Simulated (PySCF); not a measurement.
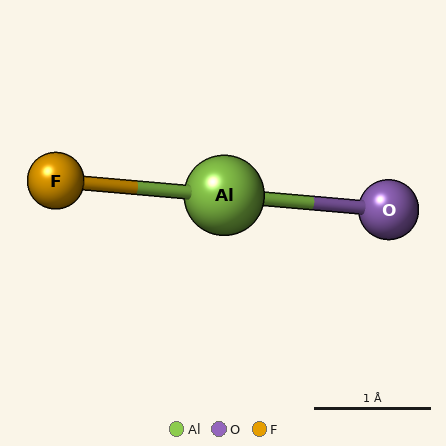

What is the molecular formula?

AlOF, 3 atoms: 1 aluminium, 1 oxygen and 1 fluorine.

What is the point group of this geometry?

C∞v.

Count the bonded pairs by element.

1 Al–O, 1 Al–F. Sticks follow a distance rule.

More results for the same structure follow; atom numbers are the same in all pictures, views and colours differ. The geometry was computed by an optimisation with B3LYP/def2-TZVP.

**Shape**

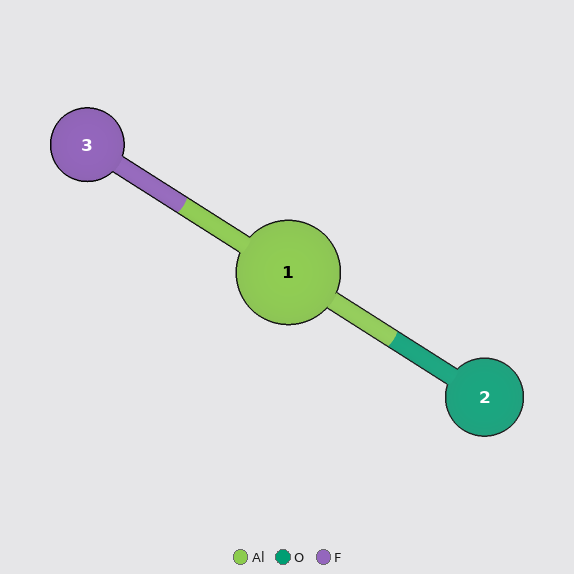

What are the angles O2–Al1–F3?

```csv
angle,degrees
O2–Al1–F3,180.0
```

**Dipole moment**

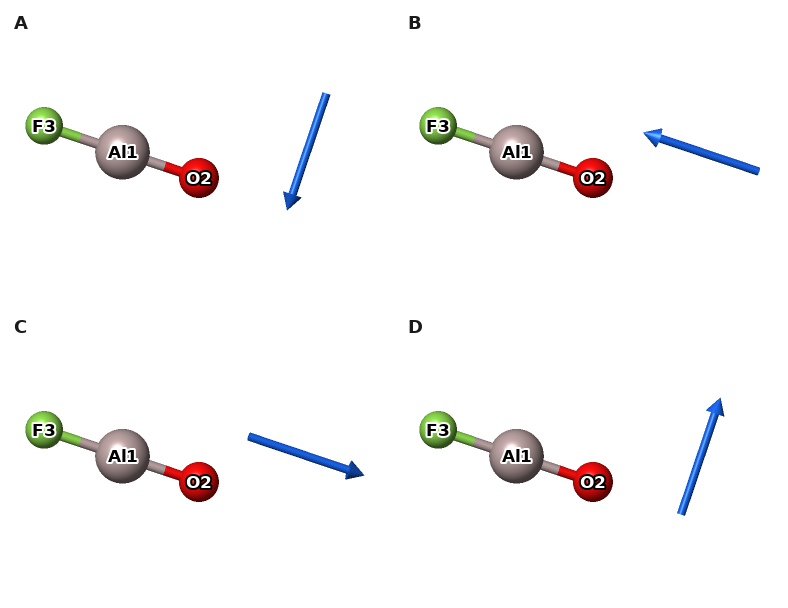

The same molecule four times, each with an arrow. Method: RKS-based B3LYP, Al def2-TZVP, O def2-TZVP, F def2-TZVP; non-relativistic; density fitting (PySCF 2.14.0).

Which arrow points along the dipole moment, from the negative to the positive end?

B. The dipole moment is 3.21 D; it points from the side of O2 to the side of F3 (the outermost atoms at the two ends).

**Vibrations**

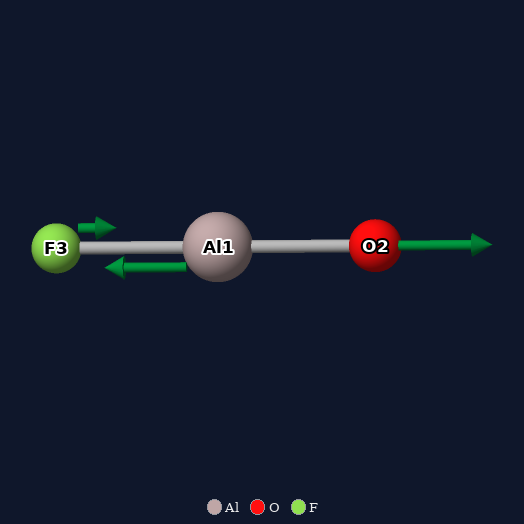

The arrows show one normal mode. Harmonic vibrations computed with RKS-based B3LYP, Al def2-TZVP, O def2-TZVP, F def2-TZVP; non-relativistic; density fitting (PySCF 2.14.0) at a stationary point of the same level.

Estimate its harmonic wavenumber.

1173 cm⁻¹, symmetry σ+ in C∞v, infrared intensity 97 km/mol; it is mode 4 of 4 counted from the lowest.

**Charges**

The questions are on Mulliken charges. Properties computed with RKS-based B3LYP, Al def2-TZVP, O def2-TZVP, F def2-TZVP; non-relativistic; density fitting (PySCF 2.14.0).

Give the Mulliken charges atom by atom.

```
atom  value (e)
 Al1       0.77
  O2      −0.48
  F3      −0.28
```

Mulliken values depend strongly on the basis set and can even reverse the polarity of a bond.

The PySCF run behind this (3 atoms in its input) took 23 s on 2 threads of Arm Neoverse N1. The host was shared with other jobs, which can slow a run.
